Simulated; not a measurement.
**In_Si in SiC (F-43m), charge −1**

One charge state (−1) of a substitutional impurity in SiC (F-43m), run in a cell of 54 host atoms with 1 Si taken out and 1 In put in.

Calculated with an electronic-structure code; plane-wave PAW DFT, r2SCAN, HSE06 and PBE0; relaxation and single points of a defect supercell at fixed charge in a uniform background.

### Step 1. Set-up

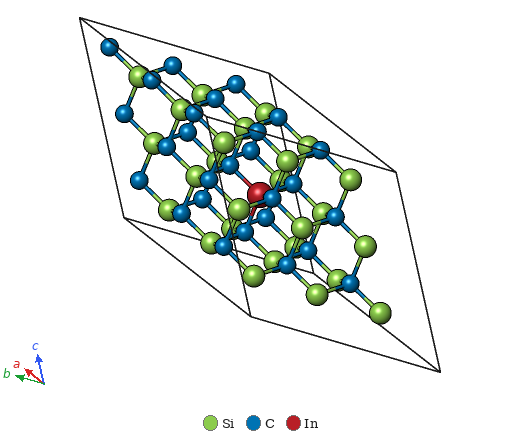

The cell as given, from a free direction (silicon green, carbon blue, indium red).

The cell holds 54 atoms: 26 Si, 27 C and 1 In. Cell: a = 9.242 Å, b = 9.242 Å, c = 9.242 Å, α = 60.0°, β = 60.0°, γ = 60.0°. It derives from SiC (space group F-43m). Nearest the centre at fractional (0.333, 0.667, 0.667): In35 at 0.00 Å, C30 at 1.89 Å, C34 at 1.89 Å, C36 at 1.89 Å, C18 at 1.89 Å, Si25 at 3.08 Å, Si23 at 3.08 Å, Si13 at 3.08 Å. The cell carries charge −1.

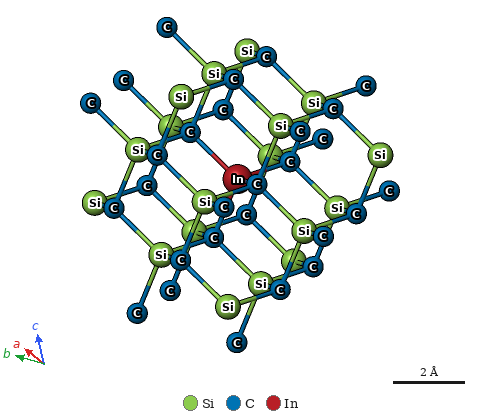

The atoms within 5 Å of the centre.

As a file:

```xyz
54
Lattice="0.0000 6.5349 6.5349 6.5349 0.0000 6.5349 6.5349 6.5349 0.0000" Properties=species:S:1:pos:R:3 pbc="T T T"
Si    0.0000    0.0000    0.0000
C     1.0891    1.0891    1.0891
Si    2.1783    2.1783    0.0000
C     3.2674    3.2674    1.0891
Si    4.3566    4.3566    0.0000
C     5.4457    5.4457    1.0891
Si    2.1783    0.0000    2.1783
C     3.2674    1.0891    3.2674
Si    4.3566    2.1783    2.1783
C     5.4457    3.2674    3.2674
Si    6.5349    4.3566    2.1783
C     7.6240    5.4457    3.2674
Si    4.3566    0.0000    4.3566
C     5.4457    1.0891    5.4457
Si    6.5349    2.1783    4.3566
C     7.6240    3.2674    5.4457
Si    8.7132    4.3566    4.3566
C     9.8023    5.4457    5.4457
Si    0.0000    2.1783    2.1783
C     1.0891    3.2674    3.2674
Si    2.1783    4.3566    2.1783
C     3.2674    5.4457    3.2674
Si    4.3566    6.5349    2.1783
C     5.4457    7.6240    3.2674
Si    2.1783    2.1783    4.3566
C     3.2674    3.2674    5.4457
Si    4.3566    4.3566    4.3566
C     5.4457    5.4457    5.4457
Si    6.5349    6.5349    4.3566
C     7.6240    7.6240    5.4457
Si    4.3566    2.1783    6.5349
C     5.4457    3.2674    7.6240
Si    6.5349    4.3566    6.5349
C     7.6240    5.4457    7.6240
In    8.7132    6.5349    6.5349
C     9.8023    7.6240    7.6240
Si    0.0000    4.3566    4.3566
C     1.0891    5.4457    5.4457
Si    2.1783    6.5349    4.3566
C     3.2674    7.6240    5.4457
Si    4.3566    8.7132    4.3566
C     5.4457    9.8023    5.4457
Si    2.1783    4.3566    6.5349
C     3.2674    5.4457    7.6240
Si    4.3566    6.5349    6.5349
C     5.4457    7.6240    7.6240
Si    6.5349    8.7132    6.5349
C     7.6240    9.8023    7.6240
Si    4.3566    4.3566    8.7132
C     5.4457    5.4457    9.8023
Si    6.5349    6.5349    8.7132
C     7.6240    7.6240    9.8023
Si    8.7132    8.7132    8.7132
C     9.8023    9.8023    9.8023
```

The host's dielectric constants go in as inputs: 7.06 for the electrons alone, 10.43 with the ions, computed on the host (DFPT, PBEsol, on the r2SCAN cell), and a cell off the functional's own equilibrium shifts the ionic part.

The cell's shortest repeat is 9.2 Å.

### Step 2. Geometry, r2SCAN

Each atom starts 0.05 Å or so off its site in a random direction: a symmetric start keeps its symmetry, and would miss off-centre moves and Jahn–Teller distortions. Forces are taken on a 2×2×2 shifted mesh. The cell holds 1 electron more than the neutral one, with a uniform background that keeps it neutral on the whole.

qm1.relax/input.yaml

```yaml
crystal:
  lattice:
    - [0.0, 2.17829624, 2.17829624]
    - [2.17829624, 0.0, 2.17829624]
    - [2.17829624, 2.17829624, 0.0]
  atoms:
    - { symbol: Si, position: [0.0, 0.0, 0.0] }
    - { symbol: C, position: [0.25, 0.25, 0.25] }
  supercell: [3, 3, 3]
  defects: [{ substitution: { at: 34, symbol: In } }]
total_charge: -1
basis:
  ecutwfc: 500
  xc_grid: 2
hamiltonian:
  xc: r2scan
  pseudopotentials: { kind: paw, paw: { folder: soft_1 } }
kpoints:
  mp_grid: { grid: [2, 2, 2], shift: [0.5, 0.5, 0.5] }
scf:
  occupations: { method: fixed }
  max_iter: 100
output:
  forces: true
  charged_corrections:
    epsilon: 7.06
    static_epsilon: 10.43
    defect_position: [0.333333, 0.666667, 0.666667]
relax:
  f_tol: 0.02
  max_steps: 60
  random_displacement: { amplitude: 0.05, seed: 9666 }
checkpoint:
  write: "../qm1.relax.run"
  compress: false
  write_wavefunctions: true
  write_every: 100000
```

Launch:

```bash
dft run input.yaml --threads 4 --pin off --max-ram 18841MiB --backend cpu --events-out ev --progress --plain --runs-dir out
```

Numbers of over 12 decimals in the logs are rounded to 6 here.

The log of the run:

```text
[... repeated set-up lines and file paths are left out, and long positions are rounded to six places ...]
Engine: dft, aarch64-unknown-linux-gnu
Pseudopotentials: kind: paw
Pseudopotential: Si, paw, valence charge 4, recommended cutoff 500 eV (meta_gga), soft_1/Si.paw
Pseudopotential: C, paw, valence charge 4, recommended cutoff 500 eV (meta_gga), soft_1/C.paw
Pseudopotential: In, paw, valence charge 13, recommended cutoff 500 eV (meta_gga), soft_1/In.paw
Functional definition: r2SCAN
  parameter k0 = 0.174
  parameter k1 = 0.065
  parameter a1 = 4.9479
  exchange = r2scan_x(k0 = k0, k1 = k1, a1 = a1)
  correlation = r2scan_c
Crystal: 54 atoms, lattice volume = 558.142 Å³
Basis set: ecut = 500 eV, 14163 PW (Γ), exchange–correlation on 144×144×144 points (8 copies of the dense FFT grid, shifted against one another)
Bands: 167, of which v1, the nominal top of the filled ones, is band 113 counted from 1 (112 counted from 0)
Symmetry: 1 space group operations
k-points: 4 of 8 (time reversal used)
Non-local potential: Si, projectors of the file, l = 0: 2, l = 1: 2, l = 2: 1
Non-local potential: C, projectors of the file, l = 0: 2, l = 1: 2, l = 2: 1
Non-local potential: In, projectors of the file, l = 0: 2, l = 1: 2, l = 2: 2, l = 3: 1
PAW form: soft (Blöchl's): semilocal exchange-correlation on the pseudo side does not see the compensation charge
PAW frozen core: Si, regenerated for the run's functional (the file was generated under x = pbe(κ = 0.804, μ = 0.219515), c = pbe(β = 0.066725))
PAW frozen core: C, regenerated for the run's functional (the file was generated under x = pbe(κ = 0.804, μ = 0.219515), c = pbe(β = 0.066725))
PAW frozen core: In, regenerated for the run's functional (the file was generated under x = pbe(κ = 0.804, μ = 0.219515), c = pbe(β = 0.066725))
PAW one-centre angular grid: Si, 302 points (default); XC on 160 Gauss nodes
PAW one-centre angular grid: C, 302 points (default); XC on 219 of its mesh's 2255 points in the sphere
PAW one-centre angular grid: In, 590 points (default); XC on 160 Gauss nodes
Initial density: superposition of atomic densities (chi_scale 0.1, normalization cell, long waves kept (reshape's long-wave potential 0.11 eV rms))
Initial wavefunctions: pseudopotential atomic-orbital guess
Functional: x = r2scan, c = r2scan; τ floored in thin density (d = 2e-4 eV/Å³)
SCF iter   1: F=—  HF=-29049.210589 eV  |F-HF|=—  |Δ(HF+E_count)|=         —  Δρ=1.33e-1  dr2=1.25e2  dr2_τ=1.45e1  ethr=3.10e-3  ⟨swp⟩=5.0  Hψ=2339  notcnv=0  defer=204
preconditioner: auto → Resta (q_TF=auto, 2.347 Å⁻¹)  ε∞=3.9  [insulator: Δε(μ)=3.448 eV  Ē_g=13.947 eV  n_scr=112 (ndim 8)  ℏωp=23.6 eV  f_vac=0.000  ε∞_Penn≈3.9]
SCF iter   2: F=—  HF=-29018.293755 eV  |F-HF|=—  |Δ(HF+E_count)|=    3.09e1  Δρ=4.94e-2  dr2=1.30e1  dr2_τ=1.42e0  ethr=3.10e-3  ⟨swp⟩=3.2  Hψ=1470  notcnv=0  defer=200
SCF iter   3: F=—  HF=-29018.959037 eV  |F-HF|=—  |Δ(HF+E_count)|=   6.65e-1  Δρ=1.88e-2  dr2=1.30e0  dr2_τ=4.54e-2  ethr=3.10e-3  ⟨swp⟩=2.0  Hψ=1054  notcnv=0  defer=204
SCF iter   4: F=—  HF=-29019.213962 eV  |F-HF|=—  |Δ(HF+E_count)|=   2.55e-1  Δρ=1.92e-3  dr2=1.60e-2  dr2_τ=2.98e-3  ethr=5.76e-4  ⟨swp⟩=3.0  Hψ=943  notcnv=0  defer=204
SCF iter   5: F=—  HF=-29019.214820 eV  |F-HF|=—  |Δ(HF+E_count)|=   8.57e-4  Δρ=5.58e-4  dr2=1.75e-3  dr2_τ=2.17e-4  ethr=7.09e-6  ⟨swp⟩=3.0  Hψ=929  notcnv=0  defer=208
SCF iter   6: F=—  HF=-29019.214860 eV  |F-HF|=—  |Δ(HF+E_count)|=   4.06e-5  Δρ=1.44e-4  dr2=1.37e-4  dr2_τ=1.18e-5  ethr=7.75e-7  ⟨swp⟩=2.8  Hψ=1007  notcnv=0  defer=208
SCF iter   7: F=-29019.214878 eV  HF=-29019.214876 eV  |F-HF|=2.02e-6  |Δ(HF+E_count)|=   1.60e-5  Δρ=3.41e-5  dr2=5.02e-6  dr2_τ=2.82e-7  ethr=4.42e-9  ⟨swp⟩=4.0  Hψ=2573  notcnv=0
SCF 1 converged in 7 iterations: F = -29019.214878 eV  dr2 = 5.02e-6
  greatest PAW one-centre occupation: 0.982 electrons in one spin orbital (limit 2), on the In atom at site 34 (counted from 0), in its partial waves of l = 2
relax step   1: F+E_penalty+E_count = -29019.21487835 eV  Δ(F+E_penalty+E_count) = +0.000e0 eV  max|allowed force component| = 7.141e0 eV/Å  Δτ_max = 0.0000 Å  (7 SCF iters, dr2 threshold 1.00e-5 eV, accepted)
[... the SCF cycles and remarks between the steps are left out from here to the last step ...]
relax step   2: F+E_penalty+E_count = -29023.33599407 eV  Δ(F+E_penalty+E_count) = -4.121e0 eV  max|allowed force component| = 1.740e0 eV/Å  Δτ_max = 0.1910 Å  (6 SCF iters, dr2 threshold 1.00e-4 eV, accepted)
relax step   3: F+E_penalty+E_count = -29024.04205347 eV  Δ(F+E_penalty+E_count) = -7.061e-1 eV  max|allowed force component| = 2.210e-1 eV/Å  Δτ_max = 0.0631 Å  (5 SCF iters, dr2 threshold 1.00e-4 eV, accepted)
relax step   4: F+E_penalty+E_count = -29024.05329585 eV  Δ(F+E_penalty+E_count) = -1.124e-2 eV  max|allowed force component| = 1.035e-2 eV/Å  Δτ_max = 0.0079 Å  (4 SCF iters, dr2 threshold 3.05e-6 eV, accepted)
iter 1 solved again at ethr=1.10e-9 eV; its pass at ethr=3.10e-3 eV (dr2=2.48e-6 eV) is discarded
SCF iter   1: F=—  HF=-29024.053296 eV  |F-HF|=—  |Δ(HF+E_count)|=         —  Δρ=2.13e-5  dr2=2.48e-6  dr2_τ=2.47e-7  ethr=1.10e-9  ⟨swp⟩=1.0  Hψ=1572  notcnv=0  defer=204
SCF iter   2: F=—  HF=-29024.053296 eV  |F-HF|=—  |Δ(HF+E_count)|=   3.07e-7  Δρ=1.21e-5  dr2=7.69e-7  dr2_τ=2.08e-8  ethr=1.10e-9  ⟨swp⟩=2.8  Hψ=860  notcnv=0  defer=204
SCF iter   3: F=-29024.053296 eV  HF=-29024.053296 eV  |F-HF|=4.47e-9  |Δ(HF+E_count)|=   3.30e-7  Δρ=3.32e-6  dr2=6.66e-8  dr2_τ=8.00e-9  ethr=4.42e-11  ⟨swp⟩=3.0  Hψ=2316  notcnv=0
SCF 5 converged in 3 iterations: F = -29024.053296 eV  dr2 = 6.66e-8
relax step   5: F+E_penalty+E_count = -29024.05329646 eV  Δ(F+E_penalty+E_count) = -6.055e-7 eV  max|allowed force component| = 1.055e-2 eV/Å  Δτ_max = 0.0000 Å  (3 SCF iters, accepted)
NSCF: frozen V_eff on 4 k-points
the band table was solved once a step of the walk had ended and its energy, with any forces and stress, was formed, with the checks that follow a solve (3873 applications of the Hamiltonian). They found nothing against the state; [...]
iter 1 solved again at ethr=2.95e-11 eV; its pass at ethr=3.10e-3 eV (dr2=6.66e-8 eV) is discarded
SCF iter   1: F=—  HF=-29024.053296 eV  |F-HF|=—  |Δ(HF+E_count)|=         —  Δρ=3.32e-6  dr2=6.65e-8  dr2_τ=8.00e-9  ethr=2.95e-11  ⟨swp⟩=1.0  Hψ=1868  notcnv=0
SCF iter   2: F=-29024.053296 eV  HF=-29024.053296 eV  |F-HF|=7.99e-9  |Δ(HF+E_count)|=   1.04e-8  Δρ=1.92e-6  dr2=2.13e-8  dr2_τ=5.90e-10  ethr=2.94e-11  ⟨swp⟩=4.0  Hψ=1651  notcnv=0
SCF 6 converged in 2 iterations: F = -29024.053296 eV  dr2 = 2.13e-8
NSCF: frozen V_eff on 4 k-points
the band table was solved once a step of the walk had ended and its energy, with any forces and stress, was formed, with the checks that follow a solve (2502 applications of the Hamiltonian). They found nothing against the state; [...]
SCF converged after 2 iterations
Free energy (F): -29024.053296 eV
Harris-Foulkes:  -29024.053296 eV  (|F-HF|=7.99e-9)
Internal energy: -29024.053296 eV  (E = F + TS)
E sigma→0 (E₀):  -29024.053296 eV
Fermi energy:    9.999859 eV
--- Per-component energies (eV) ---
  E_band       = 714.892662
  E_kinetic    = 3827.497291
  E_local      = -3870.338416  (includes V_loc(G=0)·N_el)
  E_nonlocal   = 1501.050720
  E_hartree    = 1447.818548
  E_xc         = -2834.643947
  E_vxc        = -3247.969330  (∫ρ·V_xc dr)
  E_paw        = -20459.305966  (= ΣΔE_a)
  E_vpaw       = -544.352716  (= ΣTr[D̂ρ^β])
  E_aug_tail   = 0.000310  (compensation charges beyond the density's cutoff)
  E_vtau       = 153.368389  (kinetic-family band-sum trace: ∫τ·v_τ [+ j·A + Jᵃ·Aᵃ] dr)
  E_ewald      = -8634.441230
  E_core_change = -1.690606  (= ΣΔE_core)
  E_smearing   = -0.000000  (= −TS)
  E_closure    = -0.000000  (closes the sum)
  E_deformation_potential = -18.373095  (in the stress; not in F)
  Σ components = -29024.053296   (vs F -29024.053296, Δ=0.00e0)
--- Forces (eV/Å), atoms counted from 1 ---
  atom   1  Si     0.00026087    -0.00188056     0.00056003
  atom   2  C      0.00114066     0.00029787     0.00070907
  [... 2 atoms left out ...]
  atom   5  Si     0.00061554    -0.00228951    -0.00235405
  [... 7 atoms left out ...]
  atom  13  Si     0.00063674    -0.00260768    -0.00233755
  [... 4 atoms left out ...]
  atom  18  C     -0.01059494     0.00009411     0.00091158
  [... 4 atoms left out ...]
  atom  23  Si    -0.00174414     0.00116773    -0.00037549
  [... 6 atoms left out ...]
  atom  30  C     -0.00113879    -0.00920211     0.00075615
  atom  31  Si     0.00056587     0.00170929     0.00292108
  [... 2 atoms left out ...]
  atom  34  C      0.00263176    -0.00003007    -0.00860165
  atom  35  In     0.00008495     0.00160020    -0.00160709
  atom  36  C      0.00462833     0.00098305     0.00265138
  [... 16 atoms left out ...]
  atom  53  Si     0.00141541    -0.00042835     0.00023061
  [... 1 atom left out ...]
  max |Σ_I F_I| component: 1.69e-3 eV/Å
--- Charged-cell corrections in eV (Makov–Payne, q = -1.000 e, ε = 10.430) ---
  F (periodic)     = -29024.053296  (uncorrected; the corrections below are reported, never added to it)
  E_corr1          = +0.242156  (monopole, q²α_M/2εL)
  F Makov-Payne    = -29023.811140  (F + E_corr1; no measured alignment; for a localised charge, not one spread in a band: unchecked)
  no potential alignment in this run, which stands beside a crystal: run the host's input off dft write-host-input, and read the two finished runs by dft place-levels (neither reads a slab, a wire or a sheet, whose cell leaves a vacuum)
--- Band table (eV) ---
  k-point 0: bands = ["-6.4636", "-5.3932", "-4.8204", "-4.8201", [... 159 left out ...] "18.4201", "18.4202", "18.5390", "18.7873"]
  k-point 1: bands = ["-6.1031", "-5.7354", "-5.3752", "-5.0780", [... 159 left out ...] "18.2527", "18.2822", "18.3413", "18.4700"]
  [... further k-points left out ...]
--- Relaxed structure (5 steps of the walk, 5 accepted, 0 SCFs on fresh bases) ---
  F+E_penalty+E_count = -29024.05329646 eV   max|allowed force component| = 1.055e-2 eV/Å
  atoms:
    - { symbol: Si, position: [-0.000242, 0.000662, 0.000155] }
    - { symbol: C, position: [0.082821, 0.084350, 0.083826] }
    [... 2 atoms left out ...]
    - { symbol: Si, position: [-0.003957, 0.001109, 0.668817] }
    [... 7 atoms left out ...]
    - { symbol: Si, position: [-0.003958, 0.669337, 0.000584] }
    [... 4 atoms left out ...]
    - { symbol: C, position: [0.054516, 0.760450, 0.759929] }
    [... 4 atoms left out ...]
    - { symbol: Si, position: [0.334367, 0.001128, 0.668820] }
    [... 6 atoms left out ...]
    - { symbol: C, position: [0.425464, 0.389503, 0.759935] }
    - { symbol: Si, position: [0.334345, 0.669326, 0.000608] }
    [... 2 atoms left out ...]
    - { symbol: C, position: [0.425491, 0.760443, 0.388952] }
    - { symbol: In, position: [0.332755, 0.667748, 0.667183] }
    - { symbol: C, position: [0.425530, 0.760467, 0.759961] }
    [... 16 atoms left out ...]
    - { symbol: Si, position: [0.666175, 0.669334, 0.668813] }
    [... 1 atom left out ...]
```

Elapsed: 1.9 min, on 4 threads of Arm Neoverse V2, shared host; peak memory 2.8 GiB; 7.6 min of CPU time.

The steps of the relaxation:

```csv
step,energy less that of the first step (eV),largest force component (eV/Å)
1,0.0000,7.1413
2,-4.1211,1.7400
3,-4.8272,0.2210
4,-4.8384,0.0103
5,-4.8384,0.0106
```

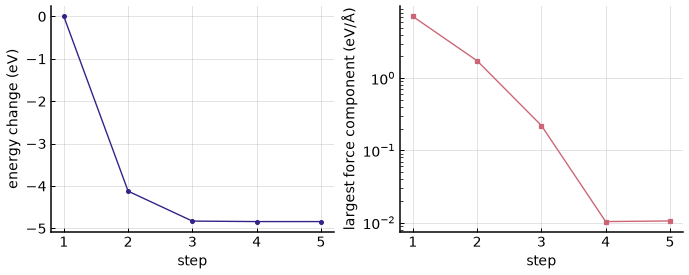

Energy and largest force along the relaxation.

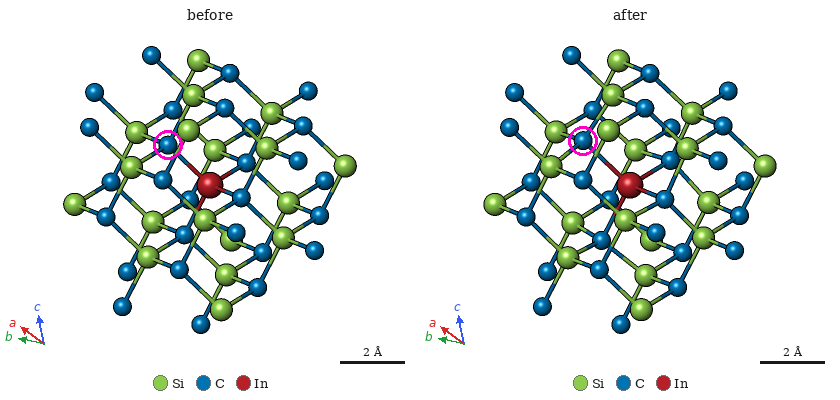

Before and after: the atoms that start within 5 Å of the centre. C36, which moves most, is ringed if it is among them.

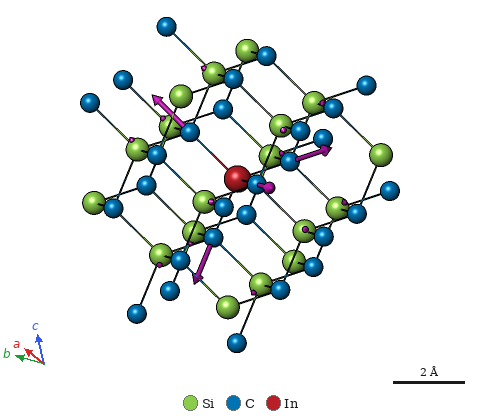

Displacements in the relaxation from the typed sites near the centre, exaggerated, the mean shift taken out; the longest in the cell stands for 0.21 Å.

The atoms that moved most (Å, from the sites as typed, ahead of the random displacement, the mean shift of all atoms taken out):

```csv
atom,dx,dy,dz,length
C36,0.123,0.124,0.123,0.214
C34,-0.123,-0.123,0.123,0.213
C18,0.123,-0.123,-0.123,0.213
C30,-0.123,0.123,-0.123,0.213
Si25,-0.022,0.011,-0.011,0.027
Si51,-0.011,-0.021,0.011,0.027
Si13,0.011,-0.022,-0.011,0.027
Si21,-0.022,-0.011,0.011,0.027
```

The largest force component ends at 0.0106 eV/Å, within the tolerance of 0.02 eV/Å. The energy fell by 4.84 eV, counted from the randomly displaced start.

Neighbours of In35 at the end:

```csv
atom,distance (Å)
C34,2.099
C18,2.100
C30,2.100
C36,2.100
Si23,3.096
Si31,3.096
Si53,3.096
Si21,3.096
Si5,3.096
Si47,3.096
Si51,3.096
Si13,3.097
Si33,3.097
Si29,3.097
Si17,3.097
Si25,3.097
```

(Part 1 of 2 ends here.)

[Logs are printed without paths, hosts, clocks, repeated set-up lines and the standing remarks that a program may print on its own settings, such as how far it seeks lower states.]

[Hosts, paths, dates, database ids (printed as entryN), source tags and the programs' standing remarks are cut or masked in the printed files.]

[A defect's name tells the site on which it was built; relaxed atoms can leave that site.]

[For some hosts the program warned that the k-mesh of the response run may be too coarse for force constants and the static dielectric constant; such warnings are not shown here.]
